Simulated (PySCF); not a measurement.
# C₂H₅BN₂: NMR shifts at several levels of theory, part 2 of 2

PySCF 2.14.0. Atoms count from 0. The steps go on from the part before.

### Step 9. Nuclear shieldings: PBE0/aug-cc-pVDZ

Job settings and geometry (Å):

```
{"job": {"kind": "nmr", "xc": "PBE0", "basis": "aug-cc-pVDZ", "pop": true}, "charge": 0, "multiplicity": 1}
C      2.438654     0.221381     0.252067
C      1.233457     0.111382     0.124980
B     -0.304136    -0.030282    -0.036159
N     -1.075154     1.143241    -0.194098
N     -0.865932    -1.326938    -0.019272
H      3.503345     0.318659     0.364652
H     -2.079097     1.150786    -0.302690
H     -0.652081     2.058830    -0.200941
H     -0.295366    -2.150212     0.099448
H     -1.853664    -1.517044    -0.109105
```

Level: GIAO PBE0/aug-cc-pVDZ NMR shielding, non-relativistic, gas phase.

The log of the run:

```text
coarse grid: 8488 points
cycle   1  E = -213.3000528089  dE =  5.405e-01  |g| = 5.290e-01  |ddm| = 1.238e+01
cycle   2  E = -213.2554836559  dE =  4.457e-02  |g| = 6.837e-01  |ddm| = 3.370e+00
cycle   3  E = -213.3629238141  dE = -1.074e-01  |g| = 1.680e-01  |ddm| = 1.281e+00
cycle   4  E = -213.3701554661  dE = -7.232e-03  |g| = 3.856e-02  |ddm| = 4.280e-01
cycle   5  E = -213.3704607029  dE = -3.052e-04  |g| = 1.451e-02  |ddm| = 8.492e-02
cycle   6  E = -213.3705168014  dE = -5.610e-05  |g| = 1.058e-03  |ddm| = 6.174e-02
cycle   7  E = -213.3705170798  dE = -2.783e-07  |g| = 3.477e-04  |ddm| = 5.993e-03
final grid: 82472 points
cycle   8  E = -213.3799079303  dE = -2.048e-05  |g| = 7.860e-03  |ddm| = 1.764e-01
cycle   9  E = -213.3799004481  dE =  7.482e-06  |g| = 1.002e-02  |ddm| = 4.200e-02
cycle  10  E = -213.3799220498  dE = -2.160e-05  |g| = 1.093e-03  |ddm| = 1.733e-02
cycle  11  E = -213.3799223361  dE = -2.863e-07  |g| = 4.287e-04  |ddm| = 4.835e-03
cycle  12  E = -213.3799223801  dE = -4.406e-08  |g| = 1.363e-04  |ddm| = 1.086e-03
cycle  13  E = -213.3799223850  dE = -4.817e-09  |g| = 1.264e-05  |ddm| = 2.796e-04
cycle  14  E = -213.3799223850  dE = -3.695e-11  |g| = 5.977e-06  |ddm| = 6.035e-05
converged SCF energy = -213.3799223850

GIAO shielding tensors (ppm)
atom      isotropic    diamagn.    paramagn.     s11        s22        s33       span
  0 C      111.991     278.712    -166.722     43.313     46.455    246.204    202.891
  1 C      110.703     227.115    -116.413     16.002     23.075    293.032    277.030
  2 B       91.983     197.201    -105.218     59.359     96.209    120.381     61.022
  3 N      209.109     273.652     -64.543    152.003    224.946    250.378     98.375
  4 N      209.088     273.689     -64.601    151.963    224.887    250.415     98.452
  5 H       29.304      33.119      -3.814     24.658     24.788     38.467     13.810
  6 H       29.304      32.771      -3.467     23.914     26.619     37.380     13.465
  7 H       29.009      32.452      -3.443     23.642     27.120     36.263     12.621
  8 H       29.006      32.455      -3.449     23.641     27.121     36.256     12.616
  9 H       29.302      32.764      -3.462     23.913     26.616     37.375     13.461
```

Wall time 12 s (1 thread of Arm Neoverse V2, shared host); peak memory 0.73 GiB.

In short: δ C1 84.4, C0 83.1, B2 18.2, N3 60.7, H6 2.24, H5 2.09 ppm (means over like atoms).

### Step 10. Nuclear shieldings: PBE0/IGLO-III

Settings changed since step 9:

```diff
@@ -1,2 +1,2 @@
-{"job": {"kind": "nmr", "xc": "PBE0", "basis": "aug-cc-pVDZ", "pop": true}, "charge": 0, "multiplicity": 1}
+{"job": {"kind": "nmr", "xc": "PBE0", "basis": "IGLO-III", "pop": true}, "charge": 0, "multiplicity": 1}
 C      2.438654     0.221381     0.252067
```

With the program's defaults for keys left out, this is: GIAO PBE0/IGLO-III NMR shielding, non-relativistic, gas phase.

The log of the run:

```text
coarse grid: 8488 points
cycle   1  E = -213.3690259965  dE =  5.152e-01  |g| = 5.624e-01  |ddm| = 2.050e+00
cycle   2  E = -213.3249833305  dE =  4.404e-02  |g| = 7.165e-01  |ddm| = 6.819e-01
cycle   3  E = -213.4359462080  dE = -1.110e-01  |g| = 1.738e-01  |ddm| = 3.777e-01
cycle   4  E = -213.4429300098  dE = -6.984e-03  |g| = 5.737e-02  |ddm| = 8.726e-02
cycle   5  E = -213.4436370047  dE = -7.070e-04  |g| = 1.747e-02  |ddm| = 2.649e-02
cycle   6  E = -213.4437100104  dE = -7.301e-05  |g| = 1.352e-03  |ddm| = 8.657e-03
cycle   7  E = -213.4437103992  dE = -3.888e-07  |g| = 4.436e-04  |ddm| = 1.105e-03
final grid: 82472 points
cycle   8  E = -213.4392604569  dE = -5.987e-05  |g| = 8.081e-03  |ddm| = 5.470e-02
cycle   9  E = -213.4392534806  dE =  6.976e-06  |g| = 1.003e-02  |ddm| = 7.947e-03
cycle  10  E = -213.4392731753  dE = -1.969e-05  |g| = 1.121e-03  |ddm| = 4.169e-03
cycle  11  E = -213.4392733937  dE = -2.184e-07  |g| = 6.406e-04  |ddm| = 7.281e-04
cycle  12  E = -213.4392734845  dE = -9.074e-08  |g| = 2.236e-04  |ddm| = 3.107e-04
cycle  13  E = -213.4392734971  dE = -1.267e-08  |g| = 1.680e-05  |ddm| = 1.030e-04
cycle  14  E = -213.4392734972  dE = -5.718e-11  |g| = 5.108e-06  |ddm| = 1.270e-05
converged SCF energy = -213.4392734972

GIAO shielding tensors (ppm)
atom      isotropic    diamagn.    paramagn.     s11        s22        s33       span
  0 C       91.101     270.016    -178.916     13.706     16.973    242.623    228.917
  1 C       90.358     254.341    -163.983    -16.643     -5.634    293.352    309.995
  2 B       80.103     192.628    -112.524     46.923     83.055    110.332     63.409
  3 N      193.658     312.165    -118.507    131.167    209.550    240.257    109.090
  4 N      193.642     312.174    -118.532    131.132    209.495    240.300    109.168
  5 H       29.335      31.425      -2.090     24.567     24.844     38.596     14.028
  6 H       29.417      31.042      -1.625     23.942     26.823     37.488     13.546
  7 H       28.994      30.861      -1.866     23.497     27.125     36.361     12.864
  8 H       28.992      30.856      -1.864     23.495     27.125     36.354     12.859
  9 H       29.415      31.038      -1.624     23.941     26.820     37.483     13.542
```

Wall time 18 s (1 thread of Arm Neoverse V2, shared host); peak memory 0.97 GiB.

Key values: δ C1 93.4, C0 92.7, B2 19.8, N3 66.9, H6 2.17, H5 2.04 ppm (means over like atoms).

### Step 11. NMR shieldings: PBE0/pcSseg-0

Settings changed since step 10:

```diff
@@ -1,2 +1,2 @@
-{"job": {"kind": "nmr", "xc": "PBE0", "basis": "IGLO-III", "pop": true}, "charge": 0, "multiplicity": 1}
+{"job": {"kind": "nmr", "xc": "PBE0", "basis": "pcSseg-0", "pop": true}, "charge": 0, "multiplicity": 1}
 C      2.438654     0.221381     0.252067
```

With the program's defaults for keys left out, this is: GIAO PBE0/pcSseg-0 NMR shielding, non-relativistic, gas phase.

The log of the run:

```text
coarse grid: 8488 points
cycle   1  E = -212.8558421286  dE =  4.580e-01  |g| = 4.171e-01  |ddm| = 3.149e+00
cycle   2  E = -212.8378116592  dE =  1.803e-02  |g| = 5.095e-01  |ddm| = 8.113e-01
cycle   3  E = -212.8922989805  dE = -5.449e-02  |g| = 1.590e-01  |ddm| = 5.017e-01
cycle   4  E = -212.8984787635  dE = -6.180e-03  |g| = 3.675e-02  |ddm| = 1.445e-01
cycle   5  E = -212.8987774946  dE = -2.987e-04  |g| = 9.983e-03  |ddm| = 3.840e-02
cycle   6  E = -212.8988041314  dE = -2.664e-05  |g| = 6.255e-04  |ddm| = 1.026e-02
cycle   7  E = -212.8988042261  dE = -9.469e-08  |g| = 2.518e-04  |ddm| = 9.954e-04
final grid: 82472 points
cycle   8  E = -212.8824121787  dE = -1.136e-05  |g| = 4.811e-03  |ddm| = 1.628e-02
cycle   9  E = -212.8824111692  dE =  1.010e-06  |g| = 5.458e-03  |ddm| = 7.540e-03
cycle  10  E = -212.8824171265  dE = -5.957e-06  |g| = 5.875e-04  |ddm| = 3.857e-03
cycle  11  E = -212.8824172035  dE = -7.700e-08  |g| = 2.420e-04  |ddm| = 6.450e-04
cycle  12  E = -212.8824172172  dE = -1.369e-08  |g| = 7.889e-05  |ddm| = 2.551e-04
cycle  13  E = -212.8824172187  dE = -1.562e-09  |g| = 1.171e-05  |ddm| = 7.511e-05
cycle  14  E = -212.8824172188  dE = -3.263e-11  |g| = 3.357e-06  |ddm| = 1.253e-05
converged SCF energy = -212.8824172188

GIAO shielding tensors (ppm)
atom      isotropic    diamagn.    paramagn.     s11        s22        s33       span
  0 C       94.203     273.690    -179.487     19.218     20.096    243.296    224.078
  1 C       95.482     277.299    -181.817     -7.402      0.038    293.811    301.213
  2 B       89.412     182.001     -92.589     55.289     89.558    123.389     68.100
  3 N      200.742     323.604    -122.862    140.978    215.349    245.900    104.922
  4 N      200.731     323.609    -122.878    140.951    215.299    245.943    104.992
  5 H       30.517      30.001       0.516     26.296     26.689     38.567     12.271
  6 H       31.257      30.558       0.700     25.711     28.052     40.009     14.298
  7 H       30.766      30.896      -0.130     25.143     28.251     38.903     13.760
  8 H       30.764      30.890      -0.126     25.142     28.252     38.897     13.754
  9 H       31.255      30.555       0.700     25.710     28.050     40.006     14.295
```

Wall time 3.3 s (1 thread of Arm Neoverse V2, shared host); peak memory 0.48 GiB.

In short: δ C0 99.3, C1 98.0, B2 15.5, N3 65.3, H5 2.32, H6 1.82 ppm (means over like atoms).

### Step 12. Side by side: NMR shifts

Shifts (ppm), means over like atoms, with basis size and wall time:

| run | C0 | C1 | H5 | H6 | B2 | N3 | functions | time |
| --- | --- | --- | --- | --- | --- | --- | --- | --- |
| PBE0/6-31G* | 81.8 | 81.3 | 1.90 | 1.69 | 16.4 | 54.4 | 80 | 4.8 s |
| PBE0/6-311+G(2d,p) | 90.5 | 91.2 | 2.07 | 2.02 | 18.4 | 65.5 | 165 | 12 s |
| PBE0/def2-SVP | 85.2 | 85.6 | 1.85 | 1.94 | 19.1 | 60.6 | 95 | 5.6 s |
| PBE0/def2-TZVP | 90.3 | 91.4 | 2.01 | 2.01 | 18.1 | 65.7 | 185 | 14 s |
| PBE0/cc-pVDZ | 85.2 | 85.6 | 1.90 | 1.88 | 19.2 | 62.0 | 95 | 6 s |
| PBE0/cc-pVTZ | 90.0 | 91.1 | 1.94 | 2.18 | 17.1 | 66.0 | 220 | 18 s |
| PBE0/aug-cc-pVDZ | 83.1 | 84.4 | 2.09 | 2.24 | 18.2 | 60.7 | 160 | 12 s |
| PBE0/IGLO-III | 92.7 | 93.4 | 2.04 | 2.17 | 19.8 | 66.9 | 225 | 18 s |
| PBE0/pcSseg-0 | 99.3 | 98.0 | 2.32 | 1.82 | 15.5 | 65.3 | 55 | 3.3 s |

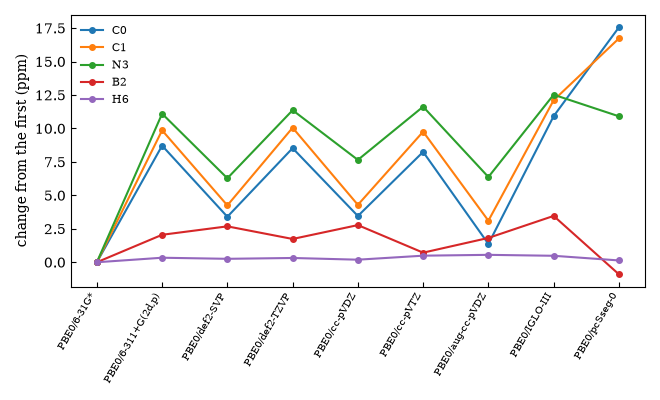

How five of the tabulated atoms move from run to run.

### Step 13. Outcome

The summary covers parts 1 to 2.

| quantity | value |
| --- | --- |
| point group | C2v |
| rotational constants (main isotopes) | 9.04, 3.66, 2.60 GHz |
| 13C shifts against TMS (PBE0/6-31G*) | 81.8, 81.3 ppm |
| 1H shifts against TMS (PBE0/6-31G*, means over atoms taken as alike) | 1.90, 1.69 ppm |
| 11B shifts against BF3·OEt2 (PBE0/6-31G*) | 16.4 ppm |
| 15N shifts against NH3 (PBE0/6-31G*, means over atoms taken as alike) | 54.4 ppm |
| range of the shift of C0 | 81.8 to 99.3 ppm |

In words: Single values in the summary come from the first run of each kind that ended normally (PBE0/6-31G*), which need not be the best level. Over 6 steps the energy fell by 0.106 eV; of the close pairs, C0–H5 changed most, 1.030 to 1.075 Å. At PBE0/6-31G*: The largest span, 272 ppm, is at C1, where the paramagnetic term is -140 ppm. In ppm, C0 moves most: its shift spreads over 17.6 ppm, from 81.8 (PBE0/6-31G*) to 99.3 (PBE0/pcSseg-0).
